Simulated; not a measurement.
**TlAgBr3: a trial structure relaxed**

Where does this trial cell of TlAgBr3 go when cell and atoms are let free?

Program: an electronic-structure code. Level of theory: DFT PBE, scalar-relativistic, plane waves, PAW. These are calculated values, not measurements.

3 further runs of the same task are left out: 2 that didn't finish, 1 set aside as unsound or not needed. Runs told in other sessions of the task aren't counted.

## Step 1: The structure to begin with

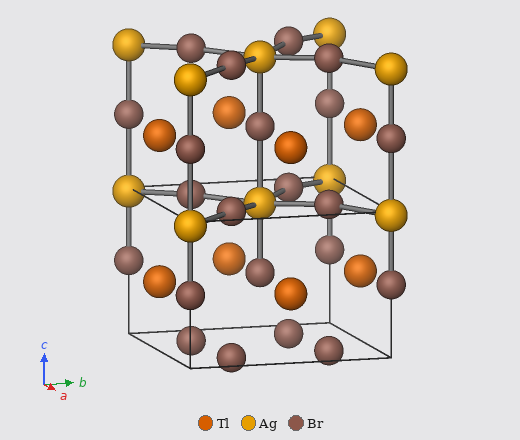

The starting structure, seen slightly off an axis (thallium orange, silver amber, bromine brown). 1×1×2 cells are drawn. Atoms on the faces are drawn again on the opposite ones.

As a file:

```
CELL_PARAMETERS angstrom
7.59418 0.00000 0.00000
0.00000 7.59418 0.00000
0.00000 0.00000 5.36990
ATOMIC_POSITIONS crystal
Tl 0.50000 0.00000 0.47394
Tl 0.00000 0.50000 0.47394
Ag 0.00000 0.00000 0.97394
Ag 0.50000 0.50000 0.97394
Br 0.27360 0.22640 0.00000
Br 0.22640 0.72640 0.00000
Br 0.00000 0.00000 0.50000
Br 0.72640 0.77360 0.00000
Br 0.77360 0.27360 0.00000
Br 0.50000 0.50000 0.50000
```

A structure generator made this guess: perovskite family, tilts a0a0c+, polar shift along [001] (P4bm, No. 100). The dimensions are guesses.

## Step 2: A first look at the guess

The input, input.yaml:

```yaml
crystal:
  lattice:
    - [7.59418425, 0.0, 0.0]
    - [0.0, 7.59418425, 0.0]
    - [0.0, 0.0, 5.36989918]
  atoms:
    - { symbol: Tl, position: [0.5, 0.0, 0.47394065] }
    - { symbol: Tl, position: [0.0, 0.5, 0.47394065] }
    - { symbol: Ag, position: [0.0, 0.0, 0.97394065] }
    - { symbol: Ag, position: [0.5, 0.5, 0.97394065] }
    - { symbol: Br, position: [0.2736045, 0.2263955, 0.0] }
    - { symbol: Br, position: [0.2263955, 0.7263955, 0.0] }
    - { symbol: Br, position: [0.0, 0.0, 0.5] }
    - { symbol: Br, position: [0.7263955, 0.7736045, 0.0] }
    - { symbol: Br, position: [0.7736045, 0.2736045, 0.0] }
    - { symbol: Br, position: [0.5, 0.5, 0.5] }
basis:
  ecutwfc: 420
kpoints:
  mp_grid: { grid: [2, 2, 4] }
hamiltonian:
  xc: pbe
scf:
  occupations: { method: gaussian, width: 0.1 }
  lower_state_search: "off"
output:
  forces: true
  stress: true
  eigenvalues: true
```

The run is started by

```sh
dft run input.yaml --threads 1 --pin off --max-ram 2560MiB --backend cpu --events-out ev --progress --plain --runs-dir out
```

What it wrote (excerpt; [...] marks lines left out):

```text
[...]
SCF converged after 7 iterations
Free energy (F): -54773.278488 eV
[...]
E sigma→0 (E₀):  -54773.269414 eV
Entropy (-TS):   -0.018147 eV (-1.815 meV/atom)
Fermi energy:    4.268092 eV
[...]
--- Forces (eV/Å), atoms counted from 1 ---
  atom   1  Tl    -0.00000000     0.00000000    -0.02342431
  atom   2  Tl    -0.00000000    -0.00000000    -0.02342431
  atom   3  Ag    -0.00000000    -0.00000000     0.77076833
  atom   4  Ag    -0.00000000     0.00000000     0.77076833
  atom   5  Br     0.05586151    -0.05586151    -0.01759274
  atom   6  Br    -0.05586151    -0.05586151    -0.01759274
  atom   7  Br     0.00000000     0.00000000    -0.71211837
  atom   8  Br    -0.05586151     0.05586151    -0.01759274
[...]
--- Stress (GPa, compression-positive) ---
        0.541841       0.000000       0.000000
        0.000000       0.541841       0.000000
        0.000000       0.000000       0.861292
  P = ⅓ Tr σ = 0.6483 GPa (6.483 kbar)
--- Band table (eV; the first three rows and the last of 9) ---
[...]
```

Run time: 20 s. Hardware: 1 thread of Arm Neoverse N1, shared host; peak memory 0.5 GiB.

Read-out: pressure 0.6 GPa, largest force 0.77 eV/Å, gap on this mesh none (metal). A cheap, loose relaxation comes first.

## Step 3: Spin check on a coarse mesh

input.yaml: that of step 2 with these lines changed.

```diff
@@ -8,4 +8,4 @@
     - { symbol: Tl, position: [0.0, 0.5, 0.47394065] }
-    - { symbol: Ag, position: [0.0, 0.0, 0.97394065] }
-    - { symbol: Ag, position: [0.5, 0.5, 0.97394065] }
+    - { symbol: Ag, position: [0.0, 0.0, 0.97394065], spin: 1.0 }
+    - { symbol: Ag, position: [0.5, 0.5, 0.97394065], spin: 1.0 }
     - { symbol: Br, position: [0.2736045, 0.2263955, 0.0] }
@@ -29 +29,4 @@
   eigenvalues: true
+  populations: true
+magnetization:
+  spin_polarized: true
```

The run is started by

```sh
dft run input.yaml --threads 1 --pin off --max-ram 2560MiB --backend cpu --events-out ev --progress --plain --runs-dir out
```

What it wrote (excerpt; [...] marks lines left out):

```text
[...]
SCF converged after 14 iterations
Magnetization: -0.0000 μB (53.0000 up, 53.0000 down)
Absolute magnetization: 0.0000 μB (∫|ρ↑−ρ↓|, with the PAW one-centre terms)
Spin contamination: 0.0000 ħ² per cell (⟨S²⟩ above its minimum at these occupations)
[...]
Free energy (F): -54773.278488 eV
[...]
E sigma→0 (E₀):  -54773.269414 eV
Entropy (-TS):   -0.018148 eV (-1.815 meV/atom)
Fermi energy:    4.268058 eV
[...]
--- Löwdin populations: 10 sites ---
  site symbol       q [e]    m [muB]
     0     Tl     12.7026     0.0000
     1     Tl     12.7026     0.0000
     2     Ag     18.2784    -0.0000
     3     Ag     18.2784    -0.0000
     4     Br      7.2943    -0.0000
     5     Br      7.2943    -0.0000
     6     Br      7.2804    -0.0000
     7     Br      7.2943    -0.0000
     8     Br      7.2943    -0.0000
     9     Br      7.2804    -0.0000
  spilling = 0.002832 (of n_electrons = 106.000000)
```

Wall time 87 s (1 thread of Arm Neoverse N1, shared host); peak memory 0.66 GiB.

Site by site:

```csv
atom,Löwdin electrons
Tl1,12.70
Tl2,12.70
Ag3,18.28
Ag4,18.28
Br5,7.29
Br6,7.29
Br7,7.28
Br8,7.29
Br9,7.29
Br10,7.28
```

The Löwdin counts miss 0.30 of the 106 electrons, which the atomic orbitals do not span, so they are no charges.

The same cell is solved with trial moments on Ag. The largest site moment that stays is 0.00 μB and the cell's total 0.00 μB. The workflow keeps spin only above 0.25 μB on a site, so the next run goes without spin.

(Part 1 of 4 ends here.)
